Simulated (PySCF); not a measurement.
## Electronic structure of C3H12AsGa (Ga(AsMe3)H3) in real space

The calculation's input:

```
{"job": {"kind": "uv", "xc": "PBE0", "basis": "def2-SVPD", "ip": false, "nstates": 15}, "charge": 0, "multiplicity": 1}
Ga     0.023507     0.010668    -2.583200
As    -0.009084    -0.003119    -0.037457
C      0.715531     1.579687     0.818553
C     -1.745401    -0.166585     0.813273
C      0.996562    -1.424473     0.817834
H      0.670809     1.494352     1.913806
H      0.139018     2.455849     0.490979
H      1.758970     1.711057     0.499882
H     -2.377949     0.675519     0.499638
H     -2.218569    -1.100773     0.480087
H     -1.649425    -0.169595     1.908620
H      0.600958    -2.393524     0.483488
H      2.047929    -1.351936     0.507164
H      0.927517    -1.353663     1.912890
H      1.593698     0.002895    -2.787766
H     -0.744369     1.372501    -2.829167
H     -0.758232    -1.339439    -2.848353
```

Launched as:

```sh
OMP_NUM_THREADS=1 python probes_run.py task.json out
```

Geometry: PBE0-D3(BJ)/def2-SVP.

Method: PBE0/def2-SVPD, SCF density, gas phase (PySCF).

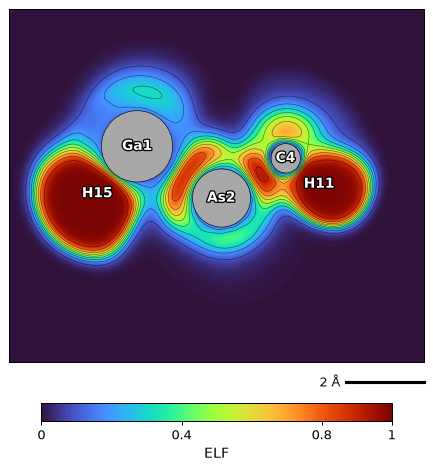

Figure 1. ELF on the plane of atoms As2, C4 and H11. Grey discs cover the atomic cores.

**Describe what can be read from this map.**

The plane passes through Ga, As, C and H nuclei. C–As (1.94 Å): the ELF peaks at about 0.90 between the atoms: localised, covalent bonding. Ga–As (2.55 Å): the ELF peaks at about 0.85 between the atoms (localised, covalent bonding). C–H (1.10 Å): the ELF climbs to about 1 towards the hydrogen, as it does in any bond to H; a covalent bond by its length. Ga–H (1.58 Å): the ELF climbs to about 1 towards the hydrogen.

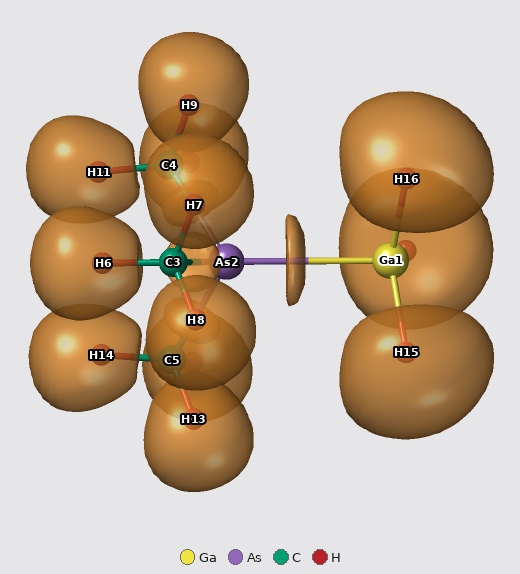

Figure 2. Isosurface of the ELF at 0.8 (orange), seen from one side. Only the valence region is drawn (cores and ρ < 0.01 e/Å³ removed).

**Identify the bonds, lone pairs and shells in this picture.**

The ELF exceeds this value in three regions between bonded As–C atoms (shared pairs), one region between bonded As–Ga atoms (shared pairs) and twelve regions around hydrogen nuclei.

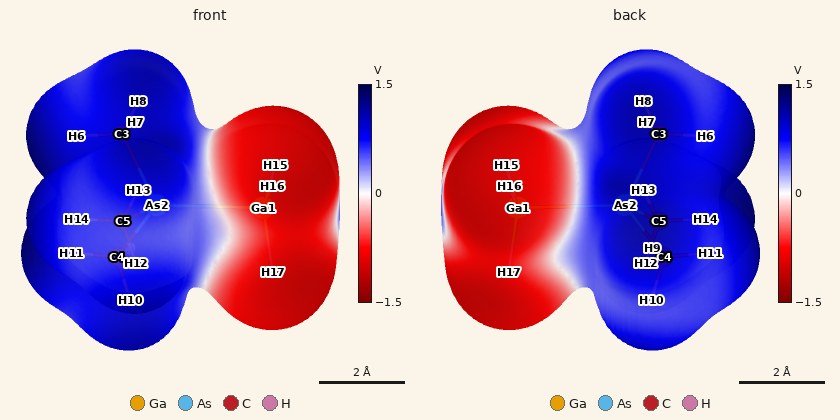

Figure 3. The electrostatic potential painted on the density surface at 0.002 e/bohr³, seen from the front and from behind; the colour scale runs from red (negative) to blue (positive).

**Describe the electrostatic potential map.**

The most negative region (about −1.1 V) lies over H15, H16 and H17, the most positive (about +1.3 V) over H6, H11 and H14.

**What dipole moment does the calculation give?**

Its dipole moment is 5.51 D.

Timing: the TDDFT PBE0/def2-SVPD run behind this (17 atoms in its input) took 3.7 min (wall time) on one thread of Intel Xeon at 2.5 GHz, with a peak memory of 1.1 GiB. The host was shared, so the time is rough.
